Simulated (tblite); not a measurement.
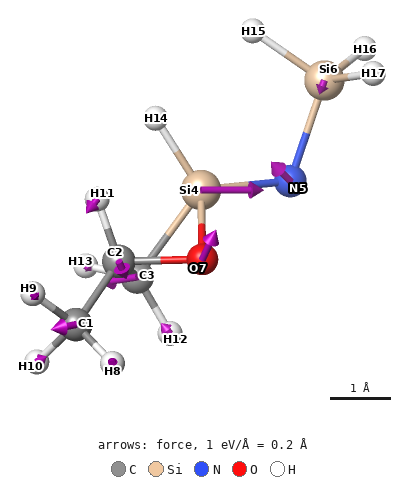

Starting geometry of C3H10NOSi2 (multiplicity 2) with the computed forces as purple arrows. A ball-and-stick model, seen from a free direction.

Computed with GFN2-xTB geometry optimisation, gas phase in tblite 0.8.0. 

Is this structure relaxed? If not, where do the atoms go?

Answer. It isn't relaxed: the largest force vector, on Si4, is 5.57 eV/Å. The final displacements have little in common with the starting forces (cosine between the two patterns 0.13). The atom that moves furthest after the best rigid fit is H16 (2.27 Å). Largest moves by element: H 2.27 Å, O 2.10 Å, N 1.59 Å, Si 1.21 Å, C 0.94 Å. Some distances before and after: Si4–H11 2.136 → 3.119 Å, Si4–Si6 2.843 → 3.191 Å, C3–Si4 1.845 → 1.983 Å, Si4–N5 1.763 → 1.655 Å. Among the angles between lasting bonds that change: Si4–N5–Si6 106.0° → 143.7°, C3–C2–O7 85.6° → 100.9°, C2–O7–Si4 84.9° → 98.9°. Among other motions, torsion angles change about Si4–N5 by about 60°, N5–Si6 by about 55°, C1–C2 by about 50°. Over 129 geometry steps the energy falls by 264.2 kJ/mol.

The GFN2-xTB geometry optimisation behind this (17 atoms in its input) took 1.1 s on one thread of Arm Neoverse V1, with a peak memory of 0.18 GiB. The host was shared with other jobs.
